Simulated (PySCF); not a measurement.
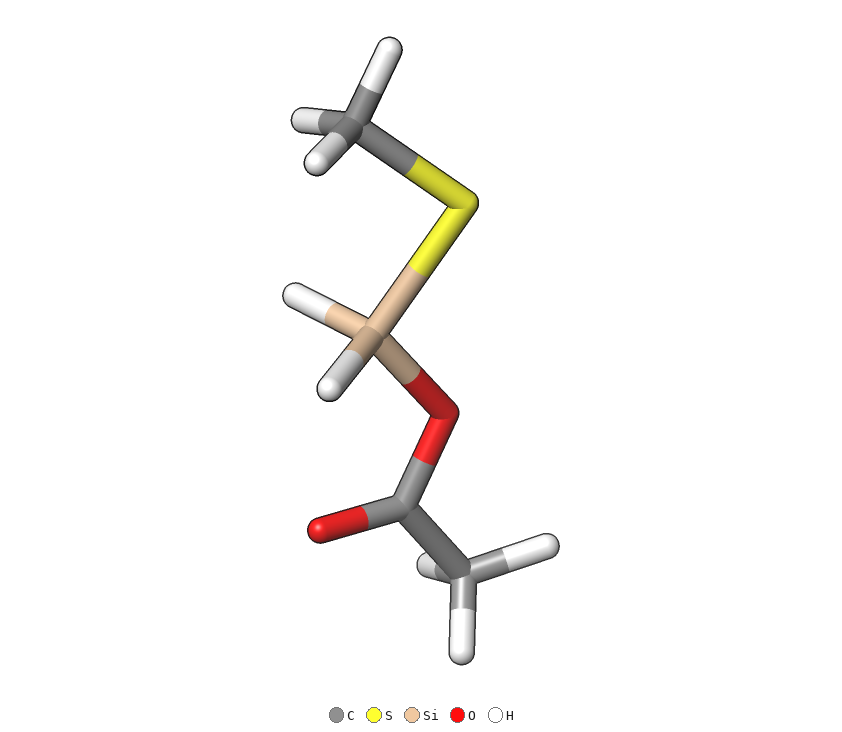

Geometry: a frame of a GFN2-xTB molecular-dynamics simulation, not a minimum. Level of theory: PBE0/pcSseg-1, gas phase (PySCF 2.14.0).

What does the calculation give?

The species is C₃H₈O₂SSi (`CS[SiH2]OC(C)=O`).
- dipole moment: 1.19 D
- HOMO energy (Kohn–Sham orbital): −6.85 eV
- LUMO energy (Kohn–Sham orbital): −0.35 eV
- HOMO–LUMO gap: 6.50 eV

Cost: the PBE0/pcSseg-1 NMR shielding run behind this (15 atoms in its input) took 68 s (wall time) on one thread (processor not recorded).
